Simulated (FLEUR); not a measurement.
# Magnetic state of 1 ML Co on Pd(001), 1 substrate layers from several starts, part 2 of 3

Aim: find out whether 1 ML Co on Pd(001), 1 substrate layers carries moments, and which collinear order costs least.

FLEUR MaX-R8.1; LDA (VWN); all-electron FLAPW film, Dirac cores, scalar-relativistic bands.

So far, largest spin moment in the muffin-tin sphere (μB): step 2 (order 1, typed as ferro +) 2.09.

### Step 3. Run 2 (antiferro q=(1/2,1/2,0) +-)

Reversing part of the moments tests the sign of the couplings between them.

The cell is doubled to 4 atoms to hold this order. The mesh is halved along the doubled vector, so that both cells sample the same points. The k list default-1 (kpts.xml, not shown) is a Γ-centred 5×10×1 mesh.

Input file inp.xml:

```
<?xml version="1.0" encoding="UTF-8" standalone="no"?>
<fleurInput fleurInputVersion="0.39">
   <comment>
      CoPd
   </comment>
   <calculationSetup>
      <cutoffs Kmax="3.6" Gmax="10.8" GmaxXC="10.8" numbands="0"/>
      <scfLoop itmax="120" minDistance="0.00002" maxIterBroyd="15" imix="Anderson" alpha="0.03" precondParam="0.0" spinf="2.0" sdNocoIR="T"/>
      <coreElectrons ctail="T" frcor="F" kcrel="0" coretail_lmax="0"/>
      <xcFunctional name="vwn" relativisticCorrections="F"/>
      <magnetism jspins="2"/>
      <soc l_soc="F" theta="0.0" phi="0.0" spav="F"/>
      <expertModes spex="0" secvar="F"/>
      <geometryOptimization l_f="F" forcealpha="1.0" forcemix="BFGS" epsdisp="0.00001" epsforce="0.00001"/>
      <ldaU l_linMix="F" mixParam="0.05" spinf="1.0"/>
   </calculationSetup>
   <cell>
      <bzIntegration valenceElectrons="66.0" mode="hist" fermiSmearingEnergy="0.00293995">
         <kPointListSelection listName="default-1"/>
         <xi:include xmlns:xi="http://www.w3.org/2001/XInclude" href="kpts.xml"> </xi:include>
      </bzIntegration>
      <xi:include xmlns:xi="http://www.w3.org/2001/XInclude" href="sym.xml"> </xi:include>
      <filmLattice scale="1.0" dVac="8.85" dTilda="11.35">
         <bravaisMatrixFilm>
            <row-1>   10.4039514296735351     0.0000000000000000</row-1>
            <row-2>    5.2019757148367676     5.2019757148367676</row-2>
         </bravaisMatrixFilm>
         <vacuumEnergyParameters vacuum="1" spinUp="-.25" spinDown="-.25"/>
         <vacuumEnergyParameters vacuum="2" spinUp="-.25" spinDown="-.25"/>
      </filmLattice>
   </cell>
   <atomSpecies>
      <species name="Palladium (Pd)" element="Pd" atomicNumber="46">
         <mtSphere radius="2.36" gridPoints="781" logIncrement="0.016"/>
         <atomicCutoffs lmax="8" lnonsphr="6"/>
         <electronConfig flipSpins="F">
            <coreConfig>(1s1/2) (2s1/2) (2p1/2) (2p3/2) (3s1/2) (3p1/2) (3p3/2) (4s1/2) (3d3/2) (3d5/2)</coreConfig>
            <valenceConfig>(4p1/2) (4p3/2) (5s1/2) (4d3/2) (4d5/2)</valenceConfig>
            <stateOccupation state="(5s1/2)" spinUp="0.500000" spinDown="0.500000"/>
            <stateOccupation state="(4d3/2)" spinUp="1.800000" spinDown="1.800000"/>
            <stateOccupation state="(4d5/2)" spinUp="2.700000" spinDown="2.700000"/>
         </electronConfig>
         <energyParameters s="5" p="5" d="4" f="4"/>
         <lo type="SCLO" l="1" n="4" eDeriv="0"/>
      </species>
      <species name="Cobalt (Co2.000" element="Co" atomicNumber="27">
         <mtSphere radius="2.36" gridPoints="781" logIncrement="0.016"/>
         <atomicCutoffs lmax="8" lnonsphr="6"/>
         <electronConfig flipSpins="F">
            <coreConfig>(1s1/2) (2s1/2) (2p1/2) (2p3/2)</coreConfig>
            <valenceConfig>(3s1/2) (3p1/2) (3p3/2) (4s1/2) (3d3/2) (3d5/2)</valenceConfig>
            <stateOccupation state="(3d3/2)" spinUp="1.5" spinDown="1.3"/>
            <stateOccupation state="(3d5/2)" spinUp="3.0" spinDown="1.2"/>
         </electronConfig>
         <energyParameters s="4" p="4" d="3" f="4"/>
         <lo type="SCLO" l="0" n="3" eDeriv="0"/>
         <lo type="SCLO" l="1" n="3" eDeriv="0"/>
      </species>
      <species name="Cobalt (Co-2.000" element="Co" atomicNumber="27">
         <mtSphere radius="2.36" gridPoints="781" logIncrement="0.016"/>
         <atomicCutoffs lmax="8" lnonsphr="6"/>
         <electronConfig flipSpins="F">
            <coreConfig>(1s1/2) (2s1/2) (2p1/2) (2p3/2)</coreConfig>
            <valenceConfig>(3s1/2) (3p1/2) (3p3/2) (4s1/2) (3d3/2) (3d5/2)</valenceConfig>
            <stateOccupation state="(3d3/2)" spinUp="1.3" spinDown="1.5"/>
            <stateOccupation state="(3d5/2)" spinUp="1.2" spinDown="3.0"/>
         </electronConfig>
         <energyParameters s="4" p="4" d="3" f="4"/>
         <lo type="SCLO" l="0" n="3" eDeriv="0"/>
         <lo type="SCLO" l="1" n="3" eDeriv="0"/>
      </species>
   </atomSpecies>
   <atomGroups>
      <atomGroup species="Palladium (Pd)">
         <filmPos label="                   1">.0000000000 .0000000000 -1.6660249149</filmPos>
         <filmPos label="                   2">1.000/2.000 .0000000000 -1.6660249149</filmPos>
         <force calculate="T" relaxXYZ="TTT"/>
      </atomGroup>
      <atomGroup species="Cobalt (Co2.000">
         <filmPos label="                   3">.0000000000 1.000/2.000 1.6660249149</filmPos>
         <force calculate="T" relaxXYZ="TTT"/>
      </atomGroup>
      <atomGroup species="Cobalt (Co-2.000">
         <filmPos label="                   4">1.000/2.000 1.000/2.000 1.6660249149</filmPos>
         <force calculate="T" relaxXYZ="TTT"/>
      </atomGroup>
   </atomGroups>
   <output dos="F" band="F" slice="F">
      <bandDOS minEnergy="-.5*Htr" maxEnergy="0.5*Htr" sigma="0.015" storeEVData="T"/>
      <plotting iplot="0" polar="F">
         <plot TwoD="T" vec1="  1.0  0.0  0.0" vec2="  0.0  1.0  0.0" vec3="  0.0  0.0  1.0" zero="  0.0  0.0 -0.5" file="plot"/>
      </plotting>
      <moessbauerParams electricFieldGradient="F" isomerShift="F" coreHyperfine="F" valenceHyperfine="F"/>
   </output>
</fleurInput>
```

Input file crystal.txt:

```
CoPd
&input film=T cartesian=F /
5.50553400000  0.00000000000  0.00000000000
2.75276700000  2.75276700000  0.00000000000
0.00000000000  0.00000000000  1.00000000000
1.8897261246
1.0 1.0 1.0

4
46 0.00000000000  0.00000000000  -1.66602491487
46 0.50000000000  0.00000000000  -1.66602491487
27 0.00000000000  0.50000000000  1.66602491487 : 2.000
27 0.50000000000  0.50000000000  1.66602491487 : -2.000

&kpt div1=5 div2=10 div3=1 gamma=T /
```

Launch:

```console
$ OMP_NUM_THREADS=1 inpgen -f crystal.txt > inpgen.log  # inp.xml is then edited as shown
$ OMP_NUM_THREADS=1 mpirun -n 4 fleur_MPI > fleur.log
```

The log of the run:

```text
[banner, memory and clock lines left out]
Welcome to FLEUR        (www.flapw.de)
      MaX-Release 8.1          (www.max-centre.eu)

 ========== k-point set info ==========
 Selected k-point list: default-1
 k-point list type: mesh
 0 x 0 x 0
 Number of k points: 20

 ------------Calculation Setup---------------------------
 Number of PE/node        :            4
 Number of OMP-threads    :            1
 k-points in parallel     :            4
 pe's per k-point         :            1
 No of k-point loops      :            5
 Eigenvalue solver        :       lapack
 Number of basis functions:          522
 Approximate size of matrices (H+S) per k-point:         0.008 GB
 Iteration:     1   Distance:      49.42544066 me/bohr^3
 Iteration:     2   Distance:      10.29194084 me/bohr^3
 Iteration:     3   Distance:      10.02023345 me/bohr^3
 Iteration:     4   Distance:       6.98377616 me/bohr^3
 Iteration:     5   Distance:       6.52947365 me/bohr^3
 Iteration:     6   Distance:       3.77363199 me/bohr^3
 Iteration:     7   Distance:       3.29785914 me/bohr^3
 Iteration:     8   Distance:       3.28782680 me/bohr^3
 Iteration:     9   Distance:       1.98009347 me/bohr^3
 Iteration:    10   Distance:       3.70353691 me/bohr^3
[... 18 iterations left out ...]
 Iteration:    29   Distance:       0.00022764 me/bohr^3
 Iteration:    30   Distance:       0.00014534 me/bohr^3
 Iteration:    31   Distance:       0.00014263 me/bohr^3
 Iteration:    32   Distance:       0.00013578 me/bohr^3
 Iteration:    33   Distance:       0.00010043 me/bohr^3
 Iteration:    34   Distance:       0.00006803 me/bohr^3
 Iteration:    35   Distance:       0.00004033 me/bohr^3
 Iteration:    36   Distance:       0.00002498 me/bohr^3
 Iteration:    37   Distance:       0.00002099 me/bohr^3
 Iteration:    38   Distance:       0.00000953 me/bohr^3

 ********************************************************************
 Run finished successfully
 Stop message:
   all done
 ********************************************************************

--- out.xml (last complete iteration) ---
<iteration numberForCurrentRun="   38" overallNumber="   38">
         [... left out ...]
         <bandgap value="0.0000000000" units="eV"/>
         <sumValenceSingleParticleEnergies value="-76.3070703576" units="Htr"/>
         <FermiEnergy value="-0.1827756775" units="Htr"/>
         <valenceDensity>
            <mtCharges spin="1">
               <mtCharge atomType="1" total="7.2076883" s="0.1541335" p="3.0708913" d="3.9711998" f="0.0089571"/>
               <mtCharge atomType="2" total="8.8707251" s="1.2100526" p="3.1330221" d="4.5160073" f="0.0087197"/>
               <mtCharge atomType="3" total="6.9588587" s="1.1813488" p="3.1099324" d="2.6559385" f="0.0086136"/>
            </mtCharges>
            <mtCharges spin="2">
               <mtCharge atomType="1" total="7.2076883" s="0.1541335" p="3.0708913" d="3.9711998" f="0.0089571"/>
               <mtCharge atomType="2" total="6.9588592" s="1.1813488" p="3.1099324" d="2.6559390" f="0.0086136"/>
               <mtCharge atomType="3" total="8.8707251" s="1.2100526" p="3.1330221" d="4.5160073" f="0.0087197"/>
            </mtCharges>
            <spinDependentCharge spin="1" total="33.0000000" interstitial="2.5514683" mtSpheres="30.2449604" vacuum1="0.0973627" vacuum2="0.1062086"/>
            <spinDependentCharge spin="2" total="33.0000006" interstitial="2.5514683" mtSpheres="30.2449609" vacuum1="0.0973627" vacuum2="0.1062086"/>
            <totalCharge value="66.0000005779"/>
         </valenceDensity>
         [... left out ...]
         <magneticMomentsInMTSpheres units="muBohr">
            <globalMagMoment atomType="1" vec="0.00000   0.00000   0.00000"/>
            <localMagMoment atomType="1" vec="0.00000   0.00000   0.00000"/>
            <globalMagMoment atomType="2" vec="0.00000   0.00000   1.91187"/>
            <localMagMoment atomType="2" vec="0.00000   0.00000   1.91187"/>
            <globalMagMoment atomType="3" vec="0.00000   0.00000  -1.91187"/>
            <localMagMoment atomType="3" vec="0.00000   0.00000  -1.91187"/>
         </magneticMomentsInMTSpheres>
         [... left out ...]
         <totalEnergy value="   -12866.8019907617" units="Htr">
            <sumOfEigenvalues value="    -7698.4846815437">
               <coreElectrons value="-7622.1776111862"/>
               <valenceElectrons value="-76.3070703576"/>
            </sumOfEigenvalues>
            <densityCoulombPotentialIntegral value="-20527.9325682333"/>
            <densityEffectivePotentialIntegral value="-21049.0444185945"/>
            <chargeDenXCDenIntegral value="-393.2265185988"/>
            <FockExchangeEnergyValence value="0.0000000000"/>
            <FockExchangeEnergyCore value="0.0000000000"/>
         [... left out ...]
            <tkbTimesEntropy value="0.0102301838"/>
            <freeEnergy value="-12866.8122209456"/>
            <extrapolationTo0K value="-12866.8071058537"/>
         </totalEnergy>
         <densityConvergence units="me/bohr^3">
            <chargeDensity spin="1" distance="0.0000042005"/>
            <chargeDensity spin="2" distance="0.0000071150"/>
            <overallChargeDensity distance="0.0000095293"/>
            <spinDensity distance="0.0000067622"/>
         </densityConvergence>
      </iteration>
```

The job ended after 71 s (4 MPI ranks of Intel Xeon 6975P-C (Granite Rapids), shared host; peak memory 0.49 GiB; 4.7 min of CPU time).

Spin moment in the muffin-tin sphere by atom:

```tsv
atom	spin moment in the muffin-tin sphere (μB)
Pd1	0.00
Pd2	0.00
Co3	1.91
Co4	-1.91
```

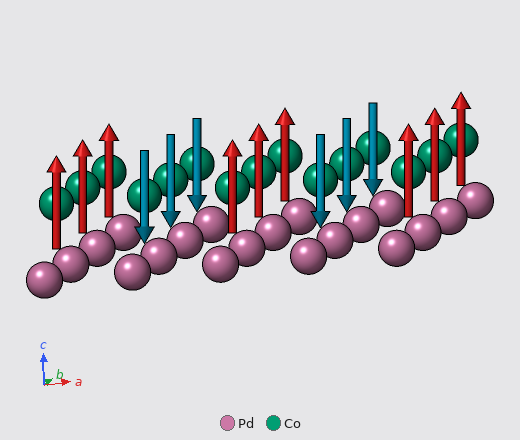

Spin moment in the muffin-tin sphere as arrows, the longest 1.91 μB. Up and down stand for the sign. Arrows give size and sign along the axis of quantisation, drawn up and down the page. The two directions have two colours. 2×3×1 cells are drawn. Some periodic images of atoms are drawn too.

Read from the output:

```
free energy                                                       : -350123.7971 eV
program's band gap on this mesh (in a metal only a level spacing) : 0 eV
magnetization                                                     : 0 μB
final state                                                       : antiferromagnetic
```

It lies 240 meV a seeded atom over the first start, and its largest moment is 1.91 μB against 2.09 μB.

### Step 4. Start 3: antiferro q=(0,1/2,0) +-

Reversing part of the moments tests the sign of the couplings between them.

This order needs a doubled cell of 4 atoms. The mesh is halved along the doubled vector, so that both cells sample the same points. The k list default-1 (kpts.xml, not shown) is a Γ-centred 10×5×1 mesh.

inp.xml: that of step 3 with these lines changed.

```diff
@@ -24,4 +24,4 @@
          <bravaisMatrixFilm>
-            <row-1>   10.4039514296735351     0.0000000000000000</row-1>
-            <row-2>    5.2019757148367676     5.2019757148367676</row-2>
+            <row-1>    5.2019757148367676     0.0000000000000000</row-1>
+            <row-2>    0.0000000000000000    10.4039514296735351</row-2>
          </bravaisMatrixFilm>
@@ -75,3 +75,3 @@
          <filmPos label="                   1">.0000000000 .0000000000 -1.6660249149</filmPos>
-         <filmPos label="                   2">1.000/2.000 .0000000000 -1.6660249149</filmPos>
+         <filmPos label="                   2">.0000000000 1.000/2.000 -1.6660249149</filmPos>
          <force calculate="T" relaxXYZ="TTT"/>
@@ -79,3 +79,3 @@
       <atomGroup species="Cobalt (Co2.000">
-         <filmPos label="                   3">.0000000000 1.000/2.000 1.6660249149</filmPos>
+         <filmPos label="                   3">1.000/2.000 1.000/4.000 1.6660249149</filmPos>
          <force calculate="T" relaxXYZ="TTT"/>
@@ -83,3 +83,3 @@
       <atomGroup species="Cobalt (Co-2.000">
-         <filmPos label="                   4">1.000/2.000 1.000/2.000 1.6660249149</filmPos>
+         <filmPos label="                   4">1.000/2.000 -1.000/4.000 1.6660249149</filmPos>
          <force calculate="T" relaxXYZ="TTT"/>
```

Input file crystal.txt:

```
CoPd
&input film=T cartesian=F /
2.75276700000  0.00000000000  0.00000000000
0.00000000000  5.50553400000  0.00000000000
0.00000000000  0.00000000000  1.00000000000
1.8897261246
1.0 1.0 1.0

4
46 0.00000000000  0.00000000000  -1.66602491487
46 0.00000000000  0.50000000000  -1.66602491487
27 0.50000000000  0.25000000000  1.66602491487 : 2.000
27 0.50000000000  0.75000000000  1.66602491487 : -2.000

&kpt div1=10 div2=5 div3=1 gamma=T /
```

The log of the run:

```text
[banner, memory and clock lines left out]
Welcome to FLEUR        (www.flapw.de)
      MaX-Release 8.1          (www.max-centre.eu)

 ========== k-point set info ==========
 Selected k-point list: default-1
 k-point list type: mesh
 0 x 0 x 0
 Number of k points: 20

 [... set-up left out ...]
 Iteration:     1   Distance:      49.31251552 me/bohr^3
 Iteration:     2   Distance:       9.75426167 me/bohr^3
 Iteration:     3   Distance:       9.58672198 me/bohr^3
 Iteration:     4   Distance:       6.88887077 me/bohr^3
 Iteration:     5   Distance:       6.18710838 me/bohr^3
[...]
<sumOfEigenvalues value="    -7697.9301043786">
               <coreElectrons value="-7621.8406421667"/>
               <valenceElectrons value="-76.0894622119"/>
            </sumOfEigenvalues>
         [... left out ...]
            <freeEnergy value="-12866.8169980670"/>
            <extrapolationTo0K value="-12866.8125199286"/>
         </totalEnergy>
         <densityConvergence units="me/bohr^3">
            <chargeDensity spin="1" distance="0.0000122850"/>
            <chargeDensity spin="2" distance="0.0000101459"/>
            <overallChargeDensity distance="0.0000185422"/>
            <spinDensity distance="0.0000128028"/>
         </densityConvergence>
      </iteration>
```

Elapsed: 71 s, on 4 MPI ranks; peak memory 0.52 GiB; 4.7 min of CPU time.

Spin moment in the muffin-tin sphere by atom:

```tsv
atom	spin moment in the muffin-tin sphere (μB)
Pd1	0.00
Pd2	0.00
Co3	1.97
Co4	-1.97
```

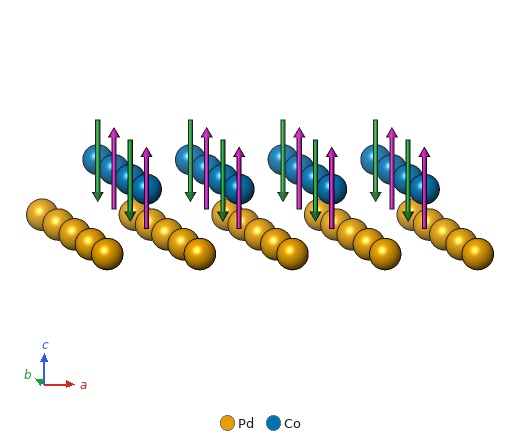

Spin moment in the muffin-tin sphere as arrows, the longest 1.97 μB. Up and down stand for the sign. Arrows give size and sign along the axis of quantisation, drawn up and down the page. The two directions have two colours. 4×2×1 cells are drawn. Some periodic images of atoms are drawn too.

Read from the output:

- free energy: -350123.9271 eV
- program's band gap on this mesh (in a metal only a level spacing): 0.04514 eV
- magnetization: 0 μB
- final state: antiferromagnetic

It lies 175 meV a seeded atom over the first start, and its largest moment is 1.97 μB against 2.09 μB.

(Part 2 of 3 ends here.)

[Logs and program files are shortened in this print: banners, set-up blocks, solver, clock and traceback lines can be left out without a mark of their own.]

[Logs are printed without paths, hosts, clocks, repeated set-up lines and the standing remarks that a program may print on its own settings, such as how far it seeks lower states.]

[Hosts, paths, dates, database ids (printed as entryN), source tags and the programs' standing remarks are cut or masked in the printed files.]

[Where a cell is said to come from a database of computed structures, the database is the Materials Project.]
